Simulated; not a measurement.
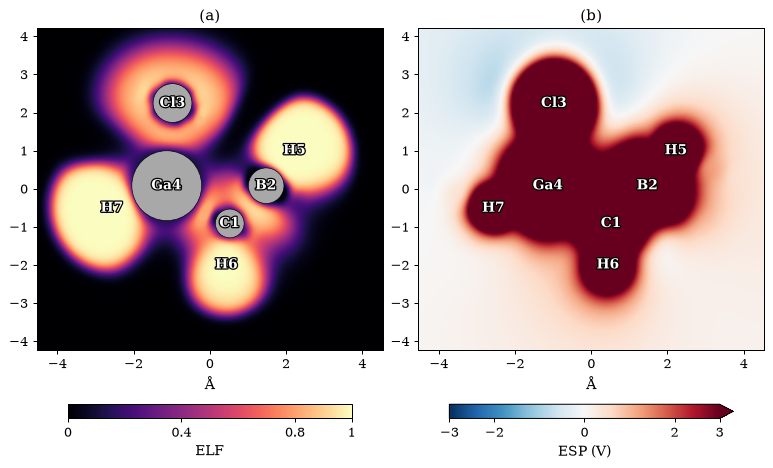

Figure. CH$_{3}$BClGa. (a) ELF; (b) electrostatic potential on the molecular plane. Grey discs cover the atomic cores in the ELF map.

Geometry: r2SCAN-D4/def2-SVP.

Method: isolated molecule in a Gaussian basis; Kohn-Sham density functional theory, functional PBE0.

Input

```
crystal:
  periodic: [false, false, false]
  atoms:
    - symbol: C
      position_ang: [0.927462, 0.982167, -0.271738]
    - symbol: B
      position_ang: [1.855815, 1.489280, 0.606893]
    - symbol: Cl
      position_ang: [2.807322, -1.597579, 1.156428]
    - symbol: Ga
      position_ang: [1.236843, -0.918053, -0.182571]
    - symbol: H
      position_ang: [2.685703, 1.830078, 1.381329]
    - symbol: H
      position_ang: [0.138800, 1.315897, -0.943972]
    - symbol: H
      position_ang: [0.480125, -2.019129, -0.968589]
basis:
  gaussian:
    orbitals: def2-TZVPD
hamiltonian:
  xc: {name: PBE0}
output: {forces: true, orbitals: {seedname: orbitals}}
```

Command:

```sh
dft run input.yaml --threads 2 --pin off --max-ram 4350MiB --events-out events.jsonl --progress --plain --runs-dir runs
```

### Describe what can be read from this map.

- The plane passes through C, B, Cl, Ga and H nuclei.
- C–B (1.38 Å): the ELF peaks at about 0.90 between the atoms; localised, covalent bonding.
- C–Ga (1.93 Å): the ELF peaks at about 0.80 in the valence shell of C, 0.7 Å from its nucleus, and is about 0.40 at the midpoint.
- Ga–Cl (2.17 Å): the ELF peaks at about 0.85 in the valence shell of Cl, 0.8 Å from its nucleus, and is about 0.60 at the midpoint.
- C–H (1.09 Å): the ELF climbs to about 1 towards the hydrogen, as it does in any bond to H: an ordinary covalent bond to hydrogen.
- B–H (1.19 Å): the ELF climbs to about 1 towards the hydrogen: an ordinary covalent bond to hydrogen.
- The ELF also peaks beside Cl3, away from the bonds: lone-pair regions.
- Outside the dense part of the molecule the potential is most negative (−0.8 V) near Cl3.

Time and hardware: the run behind this (7 atoms in its input) took 7.5 s on 2 threads of Arm Neoverse V1. The host was shared with other jobs. The program was a development build.
